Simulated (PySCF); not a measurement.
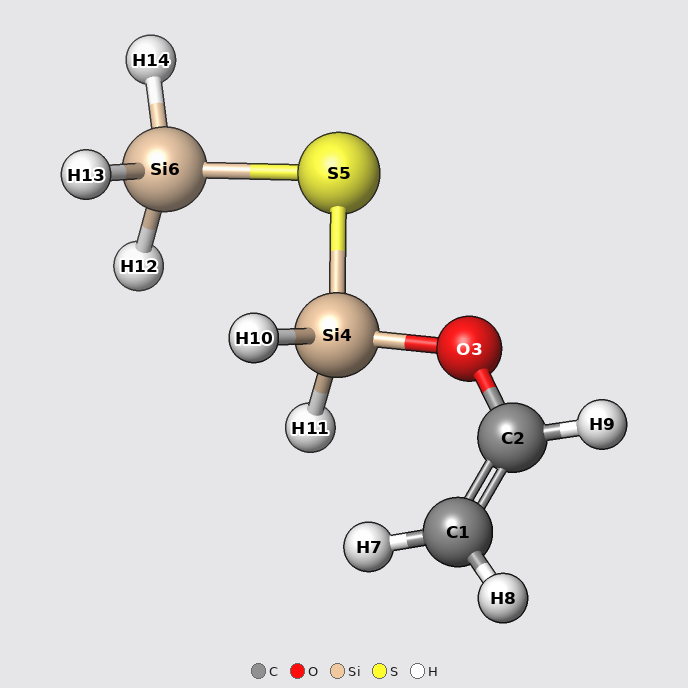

Computed geometry: PBE0-D3(BJ)/def2-SVP optimisation. No frequency run is at hand to confirm it as a minimum. Electric field gradients from the ground-state density, B3LYP/pcJ-1 (PySCF 2.14.0), non-relativistic apart from any core potentials.

Give the largest field-gradient component, the quadrupole coupling constant and the asymmetry for 17O at O3 (Q = −25.6 mb), 33S at S5 (Q = −67.81 mb).

```json
{"atom": "O3", "V_zz (a.u.)": "1.576", "e²qQ/h (MHz)": "−9.48", "η": "0.17"}
{"atom": "S5", "V_zz (a.u.)": "−1.800", "e²qQ/h (MHz)": "28.7", "η": "0.48"}
```

Time and hardware: the B3LYP/pcJ-1 indirect spin-spin coupling run behind this needed 78 s of wall time on one thread of Arm Neoverse V2. Shared host.
